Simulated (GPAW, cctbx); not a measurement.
# HfSnIrPdPb: deformation density and structure factors from DFT

Question: by how much does bonding change the X-ray structure factors of HfSnIrPdPb, and what does a routine refinement make of it?

The start was made by putting kin elements into a known structure type; the compound need not exist, or be stable, in this form. All numbers below are calculated.

## Step 1: Relax the structure

The density hangs on the geometry, so cell and atoms are relaxed first, with the symmetry held. The cutoff is set higher than for the density because stress converges slowly with plane waves.

Settings: GPAW 26.7.0, PBE, 570 eV, 4×4×2 k-points (along the axes of the calculation cell), Fermi–Dirac width 0.1 eV, BFGS to 0.03 eV/Å.

```text
cell
1.0
     4.466000000    0.000000000    0.000000000
     0.000000000    4.466000000    0.000000000
     0.000000000    0.000000000   10.453000000
Pb Ir Hf Sn Pd
2 2 2 2 2
Direct
0.500000000 0.500000000 0.500000000
0.000000000 0.000000000 0.500000000
0.500000000 0.500000000 0.000000000
0.000000000 0.000000000 0.000000000
0.500000000 0.000000000 0.757000000
0.000000000 0.500000000 0.243000000
0.500000000 0.000000000 0.129900000
0.000000000 0.500000000 0.870100000
0.500000000 0.000000000 0.369800000
0.000000000 0.500000000 0.630200000
```

```console
$ OMP_NUM_THREADS=1 mpirun -n 4 gpaw python run.py > gpaw.log
```

```text
BFGS:    0      -56.326442        1.796788
BFGS:    1      -56.459545        1.273344
BFGS:    2      -56.671039        1.241229
BFGS:    3      -56.763213        1.149156
...
BFGS:   22      -59.072891        0.187950
BFGS:   23      -59.075861        0.035501
BFGS:   24      -59.076147        0.003117
cell  4.2740 4.2740 12.2483  90.00 90.00 90.00
volume 223.744 A^3, largest force 0.003 eV/A, largest stress 0.02 GPa
```

The cell moved far, while the k-mesh and basis were chosen for the start, so the final shape may be somewhat biased.

After 24 steps the volume has changed by +7.3 % and the energy by -2.750 eV; the largest stress left is 0.02 GPa. It took 17 min on 4 cores of Intel(R) Xeon(R) CPU @ 2.60GHz (Ice Lake) (shared host), peak memory 2.4 GiB.

Relaxed structure: P4/nmm (no. 129, origin choice 1), a = 4.2740 Å, b = 4.2740 Å, c = 12.2483 Å, α = 90.00°, β = 90.00°, γ = 90.00°.

```
atom  mult.    x    y       z
 Pb1      2  1/2  1/2     1/2
 Ir1      2  1/2  1/2       0
 Hf1      2  1/2    0  0.8397
 Sn1      2  1/2    0  0.1419
 Pd1      2  1/2    0  0.3487
```

## Step 2: Density and charge transfer

X-rays see the whole electron density, so the PAW density is rebuilt with its core regions. Subtracting spherical free atoms from the same code cancels the cores and leaves the deformation density Δρ, the part due to bonding.

Settings: PBE, 450 eV, 6×6×2 k-points (along the axes of the calculation cell), Fermi–Dirac width 0.1 eV; primitive cell of 10 atoms.

```console
$ OMP_NUM_THREADS=1 mpirun -n 4 gpaw python run.py > gpaw.log
```

```text
|iter:   1|       0s |  -67.654483 | +0.36 |       |
|iter:   2|       4s |  -60.972466 | -0.74 | -1.06 |
|iter:   3|       7s |  -59.884842 | -1.64 | -1.28 |
...
|iter:  14|      41s |  -58.738093c| -6.76 | -4.67c|
|iter:  15|      44s |  -58.738093c| -7.28 | -5.02c|
|iter:  16|      47s |  -58.738093c| -7.62c| -5.61c|
```

```text
grid (42, 42, 120)  electrons 654.000  moved by bonding 2.667 e
deformation density beyond 0.5 A of the nuclei: max 0.202, min -0.218 e/A^3
atom        x       y       z   Voronoi charge  moment
Pb1    0.5000  0.5000  0.5000     -0.045       0.00
Pb2    0.0000  0.0000  0.5000     -0.045       0.00
Ir3    0.5000  0.5000  0.0000     -0.231       0.00
Ir4    0.0000  0.0000  0.0000     -0.231       0.00
Hf5    0.5000  0.0000  0.8398      0.334       0.00
Hf6    0.0000  0.5000  0.1602      0.334       0.00
Sn7    0.5000  0.0000  0.1419     -0.050       0.00
Sn8    0.0000  0.5000  0.8581     -0.050       0.00
Pd9    0.5000  0.0000  0.3486     -0.008       0.00
Pd10   0.0000  0.5000  0.6514     -0.008       0.00
mean inner potential of superposed free atoms 24.126 V
total magnetic moment 0.000 muB
```

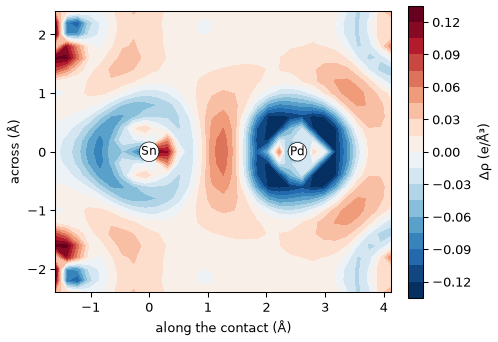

Deformation density in a plane through the shortest contact of the Sn atom at the origin; red gains electrons, blue loses them.

Ir gains most (-0.23 e) and Hf loses most (+0.33 e), which isn't the order of electronegativity: valence and coordination count too, and Voronoi cells cut space at the midplane whatever the atoms' sizes. Along the shortest contact from the Sn atom at the map's origin, Sn–Pd at 2.53 Å, Δρ is +0.07 e/Å³ at the midpoint: a modest build-up. At the midpoints of other shortest contacts it is +0.02 (Ir–Sn, 2.75 Å), +0.05 (Pb–Pd, 2.83 Å), +0.06 (Ir–Hf, 2.90 Å) and +0.03 (Pb–Pb, 3.02 Å) e/Å³. Point values carry grid noise of about 0.01 e/Å³. The run needed 16 iterations, 62 s.

## Step 3: From the density to structure factors

The Fourier components of Δρ, added to those of the free atoms, give the static X-ray structure factors; the Mott–Bethe relation turns them into the Fourier components V of the potential that fast electrons feel.

```text
static structure factors of the conventional cell: F in electrons, V (Mott-Bethe) in volts
   h  k  l      d  |F| table  |F| free   |F| DFT   change   |V| free  |V| DFT  change %
   0  0  1 12.2483    75.226    75.345    75.523    0.177     3.067    2.522    -17.8
   0  0  2  6.1242   198.260   198.204   198.730    0.526     5.445    5.041     -7.4
   0  0  3  4.0828   140.659   140.753   140.861    0.107     4.542    4.506     -0.8
   1  0  1  4.0354    26.330    26.181    26.302    0.121     1.604    1.563     -2.5
   1  0  2  3.5049   108.723   108.478   108.201   -0.278     2.736    2.806      2.6
   0  0  4  3.0621    61.241    61.231    61.255    0.024     0.386    0.382     -1.2
   1  1  0  3.0222     9.468     9.423     8.329   -1.094     1.605    1.810     12.7
   1  0  3  2.9522    45.034    45.002    44.568   -0.433     1.576    1.653      4.9
   1  1  1  2.9342    83.553    83.633    83.491   -0.142     2.242    2.267      1.1
   1  1  2  2.7101   369.722   369.446   369.075   -0.371     9.218    9.274      0.6
   1  0  4  2.4892   106.770   106.584   106.013   -0.571     2.577    2.650      2.8
   0  0  5  2.4497     6.380     6.248     6.049   -0.199     0.031    0.055     79.4
   1  1  3  2.4291   112.006   111.840   112.141    0.301     2.685    2.649     -1.4
   1  1  4  2.1510   459.151   458.736   457.912   -0.823    10.807   10.885      0.7
```

The largest X-ray change is -1.09 e on 110, 11.6 % of |F|. For electrons V goes as (Z − F)/g², so a change of F counts against Z − F, which is small at low angle and wherever the atoms' terms cancel: |V| of 001 moves by -17.8 % (3.07 to 2.52 V) against +0.2 % in |F|. The last three rows still change by up to 0.82 e; the table stops while the angles are still low. The tabulated Hartree–Fock atoms differ from the free DFT atoms by up to 0.42 e, so the choice of reference atom matters too.

## Step 4: Refining ordinary atoms against data with bonding

Routine crystallography fits spherical atoms. To see the bias, intensities are simulated from tabulated atoms plus the DFT change ΔF, so that bonding alone can misfit (10214 reflections of the full sphere, merged to the counts below, to 0.45 Å, 1 % proportional noise plus counting noise, assumed isotropic U as listed, Δρ smeared by the mean U) and refined with cctbx over different ranges.

```
                    range  data      R1  GooF  U Pb1 (true 0.0056)  U Ir1 (true 0.0058)  U Hf1 (true 0.0059)  U Sn1 (true 0.0069)  largest shift (Å)  Δρ max, min (e/Å³)
                 all data   832  0.0054  0.97               0.0056               0.0058               0.0059               0.0069             0.0001         0.68, -1.10
 low resolution, d > 0.84   154  0.0038  0.95               0.0056               0.0058               0.0059               0.0068             0.0002         0.32, -0.34
     high order, d < 0.75   625  0.0063  0.97               0.0056               0.0058               0.0059               0.0069             0.0002         0.67, -0.83
occupancies free, d > 0.7   252  0.0041  0.94               0.0056               0.0058               0.0060               0.0069             0.0002         0.39, -0.39
```

With all data GooF is 0.97, so at this noise the bonding hardly shows; the top residual peak, near noise level, lies 1.51 Å from Sn and 1.75 Å from Ir. No U is off by more than 3 s.u. at low resolution. With Pb1 held at 1 and the scale free, the other occupancies refine to Ir1 1.000(0.001), Hf1 1.000(0.001), Sn1 1.001(0.001) and Pd1 0.999(0.002), within three s.u. of full.

## Step 5: Answer

Bonding moves 2.67 e in the primitive cell of HfSnIrPdPb and changes the structure factors of the conventional cell in the table above by at most 1.09 e (110, 11.6 %). The shortest bond, Sn–Pd, has Δρ = +0.07 e/Å³ at its midpoint. With all data GooF is 0.97, so at this noise the bonding hardly shows. Limits: static density, frozen cores, no spin–orbit coupling.

[Outputs are excerpts: Python notices, other lines and further rows are left out; steps that failed or that the build refused (PBEsol, TPSS) are not shown.]

[Logs are printed without paths, hosts, clocks, repeated set-up lines and the standing remarks that a program may print on its own settings, such as how far it seeks lower states.]
